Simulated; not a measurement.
# Where Cl sits on Re(0001)

Cl atoms on one face of a Re(0001) slab of four planes, one for every four atoms of the outermost plane. The atoms were relaxed with PBE. Deeper planes are drawn paler.

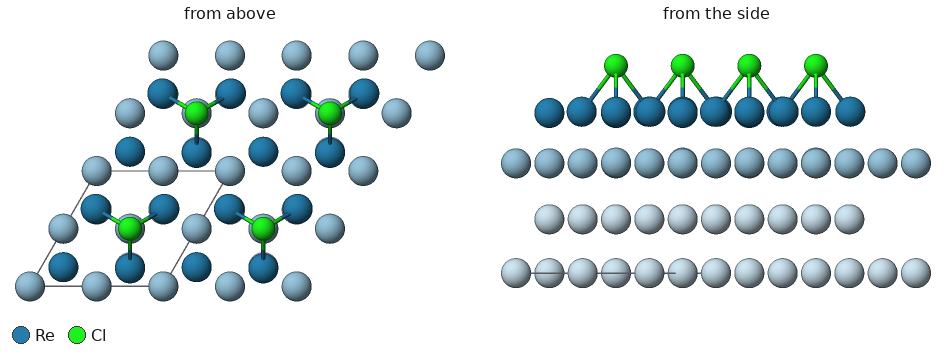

Each Cl sits in a hollow between three atoms, 1.92 Å above the outermost plane of Re, with Cl–Re distances of 2.51 Å. An atom of the second plane lies straight below, which makes it the hcp hollow. Whether another site would be lower in energy isn't told by this run.

Run time: 5.2 min on 4 threads of AMD EPYC 7R43 (Zen 3), shared host (relaxation of atoms and DOS, PBE, Re16Cl, 17 atoms, k-mesh 6×6×1, cutoff 420 eV).
